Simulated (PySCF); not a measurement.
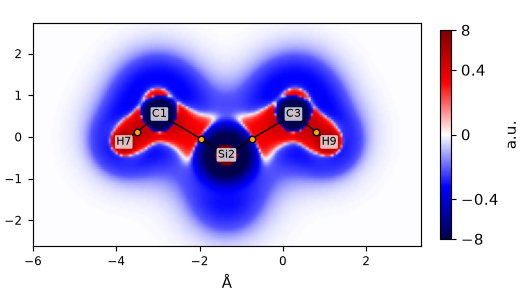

Figure. C2H6F2Si, SMILES `C[Si](C)(F)F`. Negative Laplacian of the density (−∇²ρ) in the plane of C1, Si2, C3, H7 and H9 (red positive, blue negative, colour scale in a.u., logarithmic beyond ±0.04), with bond paths and bond critical points (dots).

PySCF calculation, PBE0/def2-TZVP, gas phase; geometry: GFN2-xTB. No frequency check shows the geometry to be a minimum.

Geometry (Å), atoms numbered from 1:

```
C1      -1.6093    0.9747   -0.0023
Si2      0.0000   -0.0066   -0.0007
C3       1.6095    0.9746    0.0022
F4       0.0023   -1.0367   -1.2347
F5      -0.0021   -1.0359    1.2360
H6      -1.6922    1.6109    0.8737
H7      -2.4648    0.3041    0.0017
H8      -1.6917    1.6084   -0.8790
H9       2.4651    0.3040   -0.0013
H10      1.6881    1.6127    0.8785
H11      1.6925    1.6102   -0.8742
```

Sort the bonds in the plane by the sign of ∇²ρ at their critical points.

Answer. Concentrated (∇²ρ < 0): C3–H9 and C1–H7 (−0.92 a.u.). Depleted (∇²ρ > 0): C1–Si2 and Si2–C3 (+0.13 a.u., H = −0.080). A positive Laplacian with clearly negative H marks a strongly polar covalent bond, whose critical point lies close to the core of the less electronegative atom.

Where along C3–H9 does the critical point lie?

Answer. 0.70 Å from C3 and 0.39 Å from H9.

The PySCF run behind this (11 atoms in its input) took 29 s of wall time on one thread of Arm Neoverse V1. The host was shared with other jobs, which can slow a run.
